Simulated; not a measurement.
## Molecular dynamics of C3H10OSSi (part 1 of 2)

System: C3H10OSSi.
Method: RHF/def2-SVP.

It belongs to a series of runs on one base structure; here: dynamics from the start.

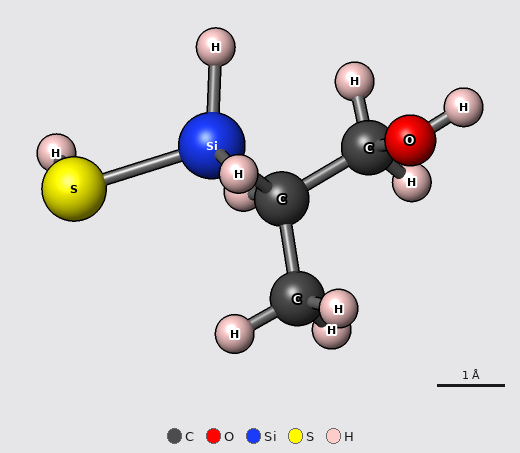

Figure 1. The structure as given in the input (ball-and-stick view, seen at a tilt).

### Input file
```yaml
crystal:
  periodic: [false, false, false]
  atoms:
    - { symbol: C, position_ang: [-0.618714, -1.279178, 0.872511] }
    - { symbol: C, position_ang: [-0.234623, -0.323921, -0.265739] }
    - { symbol: C, position_ang: [1.134945, -0.643949, -0.854943] }
    - { symbol: O, position_ang: [2.111392, -0.257337, 0.069661] }
    - { symbol: Si, position_ang: [-0.303815, 1.499885, 0.2842] }
    - { symbol: S, position_ang: [-2.360629, 2.148481, 0.530483] }
    - { symbol: H, position_ang: [-1.592303, -1.023477, 1.293955] }
    - { symbol: H, position_ang: [0.117847, -1.244391, 1.676138] }
    - { symbol: H, position_ang: [-0.674069, -2.310533, 0.514209] }
    - { symbol: H, position_ang: [-0.968786, -0.430757, -1.072462] }
    - { symbol: H, position_ang: [1.267619, -0.107437, -1.800848] }
    - { symbol: H, position_ang: [1.21017, -1.71531, -1.075125] }
    - { symbol: H, position_ang: [2.977021, -0.41329, -0.271757] }
    - { symbol: H, position_ang: [0.360632, 2.351437, -0.729196] }
    - { symbol: H, position_ang: [0.284148, 1.722716, 1.618172] }
    - { symbol: H, position_ang: [-2.733636, 2.004262, -0.745059] }
basis:
  gaussian: { orbitals: def2-SVP }
hamiltonian:
  xc: hf
md:
  timestep: 0.5
  n_steps: 150
  ensemble: nvt_langevin
  temperature: 200.0
  initial_velocities: maxwell_boltzmann
  seed: 275672
  friction: 0.001
scf:
  lower_state_search: "off"
```

Launched with:
```bash
dft run input.yaml --threads 2 --pin off --max-ram 3072MiB --backend cpu --events-out ev --progress --plain --runs-dir out
```

### Log
```
Engine: dft, aarch64-unknown-linux-gnu
Functional definition: HF
  exchange = exact_x
  correlation = 0
these checks for a lower state are left out or cut short: stability, starts, cluster_reference, orbital_swaps, neighbouring_geometries, increment
1538 factors; integrals over basis functions are off by at most 4.8e-4 eV
mean field evaluation 1: about -23953.5533 eV, gradient 3.7e1 eV
mean field evaluation 2: about -23953.6657 eV, gradient 3.7e1 eV
mean field evaluation 4: about -23957.3344 eV, gradient 4.2e0 eV
mean field evaluation 8: about -23957.3936 eV, gradient 2.1e-1 eV
mean field -23957.39377501 eV, -880.4179823270 hartree, gradient 1.8e-6 eV, S^2 0.000000; 0 other end points of the search recorded, 0 dependent functions left out
the calculation of the forces begins
reference -23957.39377501 eV, -880.4179823270 hartree; 33, 33 occupied and 109, 109 virtual orbitals, 1538 factors
md step     0: t =     0.00 fs  T =   187.5 K  F+E_penalty+E_count = -23957.39377501 eV  E_kin = 0.387780 eV  (25 SCF iters)
these checks for a lower state are left out or cut short: stability, starts, cluster_reference, orbital_swaps, neighbouring_geometries, increment
1538 factors; integrals over basis functions are off by at most 4.9e-4 eV
mean field evaluation 16: about -23957.2656 eV, gradient 3.5e-3 eV
mean field -23957.38294979 eV, -880.4175845074 hartree, gradient 9.7e-7 eV, S^2 0.000000; 0 other end points of the search recorded, 0 dependent functions left out
the calculation of the forces begins
reference -23957.38294979 eV, -880.4175845074 hartree; 33, 33 occupied and 109, 109 virtual orbitals, 1538 factors
md step     1: t =     0.50 fs  T =   183.1 K  F+E_penalty+E_count = -23957.38294979 eV  E_kin = 0.378668 eV  (24 SCF iters)
[... from here on the SCF iterations and repeated set-up lines of each step are left out, up to the last step ...]
md step     2: t =     1.00 fs  T =   167.3 K  F+E_penalty+E_count = -23957.35497607 eV  E_kin = 0.346077 eV  (24 SCF iters)
md step     3: t =     1.50 fs  T =   150.5 K  F+E_penalty+E_count = -23957.31988717 eV  E_kin = 0.311271 eV  (24 SCF iters)
md step     4: t =     2.00 fs  T =   136.7 K  F+E_penalty+E_count = -23957.28813989 eV  E_kin = 0.282616 eV  (24 SCF iters)
md step     5: t =     2.50 fs  T =   126.7 K  F+E_penalty+E_count = -23957.26511787 eV  E_kin = 0.262092 eV  (24 SCF iters)
md step     6: t =     3.00 fs  T =   120.3 K  F+E_penalty+E_count = -23957.25028550 eV  E_kin = 0.248719 eV  (24 SCF iters)
md step     7: t =     3.50 fs  T =   114.1 K  F+E_penalty+E_count = -23957.23955892 eV  E_kin = 0.236055 eV  (24 SCF iters)
md step     8: t =     4.00 fs  T =   109.0 K  F+E_penalty+E_count = -23957.22892732 eV  E_kin = 0.225419 eV  (24 SCF iters)
md step     9: t =     4.50 fs  T =   105.0 K  F+E_penalty+E_count = -23957.21715626 eV  E_kin = 0.217180 eV  (24 SCF iters)
md step    10: t =     5.00 fs  T =   100.2 K  F+E_penalty+E_count = -23957.20527263 eV  E_kin = 0.207299 eV  (25 SCF iters)
md step    11: t =     5.50 fs  T =    94.5 K  F+E_penalty+E_count = -23957.19554843 eV  E_kin = 0.195502 eV  (25 SCF iters)
md step    12: t =     6.00 fs  T =    91.6 K  F+E_penalty+E_count = -23957.18946188 eV  E_kin = 0.189428 eV  (17 SCF iters)
md step    13: t =     6.50 fs  T =    89.6 K  F+E_penalty+E_count = -23957.18641120 eV  E_kin = 0.185278 eV  (25 SCF iters)
md step    14: t =     7.00 fs  T =    88.3 K  F+E_penalty+E_count = -23957.18510956 eV  E_kin = 0.182534 eV  (25 SCF iters)
md step    15: t =     7.50 fs  T =    87.1 K  F+E_penalty+E_count = -23957.18344299 eV  E_kin = 0.180230 eV  (24 SCF iters)
md step    16: t =     8.00 fs  T =    87.2 K  F+E_penalty+E_count = -23957.17921536 eV  E_kin = 0.180385 eV  (24 SCF iters)
md step    17: t =     8.50 fs  T =    84.6 K  F+E_penalty+E_count = -23957.17251706 eV  E_kin = 0.175026 eV  (24 SCF iters)
md step    18: t =     9.00 fs  T =    84.2 K  F+E_penalty+E_count = -23957.16608465 eV  E_kin = 0.174050 eV  (24 SCF iters)
md step    19: t =     9.50 fs  T =    82.1 K  F+E_penalty+E_count = -23957.16293574 eV  E_kin = 0.169721 eV  (15 SCF iters)
md step    20: t =    10.00 fs  T =    81.5 K  F+E_penalty+E_count = -23957.16512218 eV  E_kin = 0.168565 eV  (15 SCF iters)
md step    21: t =    10.50 fs  T =    86.1 K  F+E_penalty+E_count = -23957.17161418 eV  E_kin = 0.178012 eV  (24 SCF iters)
md step    22: t =    11.00 fs  T =    87.4 K  F+E_penalty+E_count = -23957.17751158 eV  E_kin = 0.180788 eV  (24 SCF iters)
md step    23: t =    11.50 fs  T =    86.8 K  F+E_penalty+E_count = -23957.17792483 eV  E_kin = 0.179476 eV  (24 SCF iters)
md step    24: t =    12.00 fs  T =    81.5 K  F+E_penalty+E_count = -23957.17151354 eV  E_kin = 0.168640 eV  (24 SCF iters)
md step    25: t =    12.50 fs  T =    78.8 K  F+E_penalty+E_count = -23957.16146267 eV  E_kin = 0.162869 eV  (25 SCF iters)
md step    26: t =    13.00 fs  T =    74.5 K  F+E_penalty+E_count = -23957.15224758 eV  E_kin = 0.154016 eV  (25 SCF iters)
md step    27: t =    13.50 fs  T =    72.7 K  F+E_penalty+E_count = -23957.14797204 eV  E_kin = 0.150414 eV  (15 SCF iters)
md step    28: t =    14.00 fs  T =    75.0 K  F+E_penalty+E_count = -23957.15055902 eV  E_kin = 0.155054 eV  (15 SCF iters)
md step    29: t =    14.50 fs  T =    79.4 K  F+E_penalty+E_count = -23957.15868120 eV  E_kin = 0.164132 eV  (15 SCF iters)
md step    30: t =    15.00 fs  T =    82.5 K  F+E_penalty+E_count = -23957.16845233 eV  E_kin = 0.170535 eV  (25 SCF iters)
md step    31: t =    15.50 fs  T =    84.9 K  F+E_penalty+E_count = -23957.17429361 eV  E_kin = 0.175587 eV  (24 SCF iters)
md step    32: t =    16.00 fs  T =    84.9 K  F+E_penalty+E_count = -23957.17204566 eV  E_kin = 0.175607 eV  (24 SCF iters)
md step    33: t =    16.50 fs  T =    79.9 K  F+E_penalty+E_count = -23957.16131332 eV  E_kin = 0.165276 eV  (24 SCF iters)
md step    34: t =    17.00 fs  T =    71.2 K  F+E_penalty+E_count = -23957.14630753 eV  E_kin = 0.147315 eV  (24 SCF iters)
md step    35: t =    17.50 fs  T =    66.3 K  F+E_penalty+E_count = -23957.13413648 eV  E_kin = 0.137191 eV  (24 SCF iters)
md step    36: t =    18.00 fs  T =    65.2 K  F+E_penalty+E_count = -23957.13078189 eV  E_kin = 0.134787 eV  (16 SCF iters)
md step    37: t =    18.50 fs  T =    68.0 K  F+E_penalty+E_count = -23957.13737332 eV  E_kin = 0.140667 eV  (24 SCF iters)
md step    38: t =    19.00 fs  T =    75.2 K  F+E_penalty+E_count = -23957.15095777 eV  E_kin = 0.155463 eV  (25 SCF iters)
md step    39: t =    19.50 fs  T =    82.7 K  F+E_penalty+E_count = -23957.16669170 eV  E_kin = 0.171051 eV  (25 SCF iters)
md step    40: t =    20.00 fs  T =    88.8 K  F+E_penalty+E_count = -23957.18056460 eV  E_kin = 0.183654 eV  (25 SCF iters)
md step    41: t =    20.50 fs  T =    91.5 K  F+E_penalty+E_count = -23957.19124688 eV  E_kin = 0.189135 eV  (25 SCF iters)
md step    42: t =    21.00 fs  T =    96.2 K  F+E_penalty+E_count = -23957.19973444 eV  E_kin = 0.198964 eV  (25 SCF iters)
md step    43: t =    21.50 fs  T =    99.3 K  F+E_penalty+E_count = -23957.20775764 eV  E_kin = 0.205435 eV  (25 SCF iters)
md step    44: t =    22.00 fs  T =   104.5 K  F+E_penalty+E_count = -23957.21599993 eV  E_kin = 0.216020 eV  (25 SCF iters)
md step    45: t =    22.50 fs  T =   107.2 K  F+E_penalty+E_count = -23957.22247500 eV  E_kin = 0.221700 eV  (25 SCF iters)
md step    46: t =    23.00 fs  T =   108.8 K  F+E_penalty+E_count = -23957.22468587 eV  E_kin = 0.225056 eV  (25 SCF iters)
md step    47: t =    23.50 fs  T =   105.4 K  F+E_penalty+E_count = -23957.22038189 eV  E_kin = 0.218082 eV  (25 SCF iters)
md step    48: t =    24.00 fs  T =    97.6 K  F+E_penalty+E_count = -23957.20881801 eV  E_kin = 0.201780 eV  (25 SCF iters)
md step    49: t =    24.50 fs  T =    91.9 K  F+E_penalty+E_count = -23957.19283128 eV  E_kin = 0.190084 eV  (25 SCF iters)
md step    50: t =    25.00 fs  T =    84.5 K  F+E_penalty+E_count = -23957.17777746 eV  E_kin = 0.174817 eV  (24 SCF iters)
md step    51: t =    25.50 fs  T =    81.4 K  F+E_penalty+E_count = -23957.16923576 eV  E_kin = 0.168446 eV  (15 SCF iters)
md step    52: t =    26.00 fs  T =    81.9 K  F+E_penalty+E_count = -23957.16993812 eV  E_kin = 0.169378 eV  (15 SCF iters)
md step    53: t =    26.50 fs  T =    87.5 K  F+E_penalty+E_count = -23957.17796615 eV  E_kin = 0.180913 eV  (24 SCF iters)
md step    54: t =    27.00 fs  T =    92.9 K  F+E_penalty+E_count = -23957.18802928 eV  E_kin = 0.192134 eV  (24 SCF iters)
md step    55: t =    27.50 fs  T =    96.8 K  F+E_penalty+E_count = -23957.19536158 eV  E_kin = 0.200263 eV  (25 SCF iters)
md step    56: t =    28.00 fs  T =    98.4 K  F+E_penalty+E_count = -23957.19821410 eV  E_kin = 0.203438 eV  (25 SCF iters)
md step    57: t =    28.50 fs  T =    98.9 K  F+E_penalty+E_count = -23957.19795509 eV  E_kin = 0.204570 eV  (25 SCF iters)
md step    58: t =    29.00 fs  T =    98.9 K  F+E_penalty+E_count = -23957.19781085 eV  E_kin = 0.204624 eV  (25 SCF iters)
md step    59: t =    29.50 fs  T =   102.0 K  F+E_penalty+E_count = -23957.20054236 eV  E_kin = 0.210930 eV  (25 SCF iters)
md step    60: t =    30.00 fs  T =   104.9 K  F+E_penalty+E_count = -23957.20609783 eV  E_kin = 0.217041 eV  (25 SCF iters)
md step    61: t =    30.50 fs  T =   107.7 K  F+E_penalty+E_count = -23957.21243420 eV  E_kin = 0.222836 eV  (25 SCF iters)
md step    62: t =    31.00 fs  T =   108.8 K  F+E_penalty+E_count = -23957.21631997 eV  E_kin = 0.225099 eV  (25 SCF iters)
md step    63: t =    31.50 fs  T =   106.4 K  F+E_penalty+E_count = -23957.21411498 eV  E_kin = 0.219954 eV  (25 SCF iters)
md step    64: t =    32.00 fs  T =   103.4 K  F+E_penalty+E_count = -23957.20523757 eV  E_kin = 0.213828 eV  (25 SCF iters)
md step    65: t =    32.50 fs  T =    99.5 K  F+E_penalty+E_count = -23957.19311691 eV  E_kin = 0.205791 eV  (25 SCF iters)
md step    66: t =    33.00 fs  T =    96.5 K  F+E_penalty+E_count = -23957.18271383 eV  E_kin = 0.199483 eV  (24 SCF iters)
md step    67: t =    33.50 fs  T =    94.1 K  F+E_penalty+E_count = -23957.17985123 eV  E_kin = 0.194534 eV  (15 SCF iters)
md step    68: t =    34.00 fs  T =    95.7 K  F+E_penalty+E_count = -23957.18674797 eV  E_kin = 0.197888 eV  (15 SCF iters)
md step    69: t =    34.50 fs  T =   102.2 K  F+E_penalty+E_count = -23957.19996814 eV  E_kin = 0.211317 eV  (24 SCF iters)
md step    70: t =    35.00 fs  T =   108.3 K  F+E_penalty+E_count = -23957.21264797 eV  E_kin = 0.223903 eV  (25 SCF iters)
md step    71: t =    35.50 fs  T =   110.0 K  F+E_penalty+E_count = -23957.21877611 eV  E_kin = 0.227432 eV  (25 SCF iters)
md step    72: t =    36.00 fs  T =   106.9 K  F+E_penalty+E_count = -23957.21677983 eV  E_kin = 0.221132 eV  (25 SCF iters)
md step    73: t =    36.50 fs  T =   103.6 K  F+E_penalty+E_count = -23957.20762481 eV  E_kin = 0.214225 eV  (25 SCF iters)
md step    74: t =    37.00 fs  T =    98.4 K  F+E_penalty+E_count = -23957.19391539 eV  E_kin = 0.203416 eV  (25 SCF iters)
md step    75: t =    37.50 fs  T =    91.8 K  F+E_penalty+E_count = -23957.17910430 eV  E_kin = 0.189901 eV  (25 SCF iters)
md step    76: t =    38.00 fs  T =    86.4 K  F+E_penalty+E_count = -23957.16637584 eV  E_kin = 0.178731 eV  (25 SCF iters)
md step    77: t =    38.50 fs  T =    81.8 K  F+E_penalty+E_count = -23957.15733917 eV  E_kin = 0.169175 eV  (25 SCF iters)
md step    78: t =    39.00 fs  T =    79.5 K  F+E_penalty+E_count = -23957.15132932 eV  E_kin = 0.164507 eV  (24 SCF iters)
md step    79: t =    39.50 fs  T =    77.2 K  F+E_penalty+E_count = -23957.14810840 eV  E_kin = 0.159640 eV  (24 SCF iters)
md step    80: t =    40.00 fs  T =    78.3 K  F+E_penalty+E_count = -23957.14812012 eV  E_kin = 0.161916 eV  (24 SCF iters)
md step    81: t =    40.50 fs  T =    81.2 K  F+E_penalty+E_count = -23957.15163614 eV  E_kin = 0.167900 eV  (24 SCF iters)
md step    82: t =    41.00 fs  T =    85.3 K  F+E_penalty+E_count = -23957.15983589 eV  E_kin = 0.176373 eV  (24 SCF iters)
md step    83: t =    41.50 fs  T =    90.7 K  F+E_penalty+E_count = -23957.17251753 eV  E_kin = 0.187672 eV  (24 SCF iters)
md step    84: t =    42.00 fs  T =    97.1 K  F+E_penalty+E_count = -23957.18677673 eV  E_kin = 0.200873 eV  (24 SCF iters)
md step    85: t =    42.50 fs  T =   101.6 K  F+E_penalty+E_count = -23957.19755763 eV  E_kin = 0.210100 eV  (25 SCF iters)
md step    86: t =    43.00 fs  T =   103.8 K  F+E_penalty+E_count = -23957.20076922 eV  E_kin = 0.214668 eV  (25 SCF iters)
md step    87: t =    43.50 fs  T =   101.5 K  F+E_penalty+E_count = -23957.19554743 eV  E_kin = 0.210001 eV  (25 SCF iters)
md step    88: t =    44.00 fs  T =    98.1 K  F+E_penalty+E_count = -23957.18421421 eV  E_kin = 0.202871 eV  (25 SCF iters)
md step    89: t =    44.50 fs  T =    91.3 K  F+E_penalty+E_count = -23957.17166762 eV  E_kin = 0.188787 eV  (25 SCF iters)
md step    90: t =    45.00 fs  T =    84.2 K  F+E_penalty+E_count = -23957.16351505 eV  E_kin = 0.174157 eV  (25 SCF iters)
md step    91: t =    45.50 fs  T =    85.1 K  F+E_penalty+E_count = -23957.16300101 eV  E_kin = 0.176072 eV  (15 SCF iters)
md step    92: t =    46.00 fs  T =    87.8 K  F+E_penalty+E_count = -23957.16932995 eV  E_kin = 0.181498 eV  (25 SCF iters)
md step    93: t =    46.50 fs  T =    92.1 K  F+E_penalty+E_count = -23957.17965132 eV  E_kin = 0.190545 eV  (25 SCF iters)
md step    94: t =    47.00 fs  T =    98.5 K  F+E_penalty+E_count = -23957.18988109 eV  E_kin = 0.203615 eV  (25 SCF iters)
md step    95: t =    47.50 fs  T =   101.9 K  F+E_penalty+E_count = -23957.19604070 eV  E_kin = 0.210728 eV  (25 SCF iters)
md step    96: t =    48.00 fs  T =   101.8 K  F+E_penalty+E_count = -23957.19690349 eV  E_kin = 0.210496 eV  (24 SCF iters)
md step    97: t =    48.50 fs  T =   100.6 K  F+E_penalty+E_count = -23957.19512556 eV  E_kin = 0.208145 eV  (24 SCF iters)
md step    98: t =    49.00 fs  T =   100.9 K  F+E_penalty+E_count = -23957.19507552 eV  E_kin = 0.208660 eV  (24 SCF iters)
md step    99: t =    49.50 fs  T =   103.6 K  F+E_penalty+E_count = -23957.20024394 eV  E_kin = 0.214357 eV  (24 SCF iters)
md step   100: t =    50.00 fs  T =   106.8 K  F+E_penalty+E_count = -23957.21150747 eV  E_kin = 0.220838 eV  (24 SCF iters)
md step   101: t =    50.50 fs  T =   112.4 K  F+E_penalty+E_count = -23957.22645220 eV  E_kin = 0.232373 eV  (24 SCF iters)
md step   102: t =    51.00 fs  T =   119.5 K  F+E_penalty+E_count = -23957.23996104 eV  E_kin = 0.247209 eV  (24 SCF iters)
md step   103: t =    51.50 fs  T =   123.4 K  F+E_penalty+E_count = -23957.24741551 eV  E_kin = 0.255302 eV  (24 SCF iters)
md step   104: t =    52.00 fs  T =   121.1 K  F+E_penalty+E_count = -23957.24677201 eV  E_kin = 0.250352 eV  (24 SCF iters)
md step   105: t =    52.50 fs  T =   118.3 K  F+E_penalty+E_count = -23957.23932138 eV  E_kin = 0.244687 eV  (25 SCF iters)
md step   106: t =    53.00 fs  T =   114.1 K  F+E_penalty+E_count = -23957.22840891 eV  E_kin = 0.236050 eV  (25 SCF iters)
md step   107: t =    53.50 fs  T =   110.1 K  F+E_penalty+E_count = -23957.21774241 eV  E_kin = 0.227693 eV  (25 SCF iters)
md step   108: t =    54.00 fs  T =   105.9 K  F+E_penalty+E_count = -23957.21031314 eV  E_kin = 0.219118 eV  (25 SCF iters)
md step   109: t =    54.50 fs  T =   105.1 K  F+E_penalty+E_count = -23957.20787260 eV  E_kin = 0.217410 eV  (24 SCF iters)
md step   110: t =    55.00 fs  T =   108.0 K  F+E_penalty+E_count = -23957.21018639 eV  E_kin = 0.223417 eV  (24 SCF iters)
md step   111: t =    55.50 fs  T =   109.6 K  F+E_penalty+E_count = -23957.21487238 eV  E_kin = 0.226568 eV  (24 SCF iters)
md step   112: t =    56.00 fs  T =   113.5 K  F+E_penalty+E_count = -23957.21943567 eV  E_kin = 0.234823 eV  (24 SCF iters)
md step   113: t =    56.50 fs  T =   114.8 K  F+E_penalty+E_count = -23957.22363033 eV  E_kin = 0.237419 eV  (24 SCF iters)
md step   114: t =    57.00 fs  T =   118.4 K  F+E_penalty+E_count = -23957.22799033 eV  E_kin = 0.244790 eV  (24 SCF iters)
md step   115: t =    57.50 fs  T =   119.0 K  F+E_penalty+E_count = -23957.23248933 eV  E_kin = 0.246191 eV  (24 SCF iters)
md step   116: t =    58.00 fs  T =   121.4 K  F+E_penalty+E_count = -23957.23592701 eV  E_kin = 0.251076 eV  (24 SCF iters)
md step   117: t =    58.50 fs  T =   118.9 K  F+E_penalty+E_count = -23957.23536894 eV  E_kin = 0.245821 eV  (24 SCF iters)
md step   118: t =    59.00 fs  T =   114.6 K  F+E_penalty+E_count = -23957.22849409 eV  E_kin = 0.236990 eV  (24 SCF iters)
md step   119: t =    59.50 fs  T =   107.0 K  F+E_penalty+E_count = -23957.21528908 eV  E_kin = 0.221303 eV  (24 SCF iters)
md step   120: t =    60.00 fs  T =   100.8 K  F+E_penalty+E_count = -23957.19894175 eV  E_kin = 0.208397 eV  (24 SCF iters)
md step   121: t =    60.50 fs  T =    93.4 K  F+E_penalty+E_count = -23957.18468236 eV  E_kin = 0.193115 eV  (24 SCF iters)
md step   122: t =    61.00 fs  T =    90.8 K  F+E_penalty+E_count = -23957.17762671 eV  E_kin = 0.187842 eV  (15 SCF iters)
```

Cost: the run behind this (16 atoms in its input) took 6.9 min of wall time on 2 threads of Arm Neoverse V1, with a peak memory of 0.38 GiB. The host was shared, so the time is rough. The program was a development build.
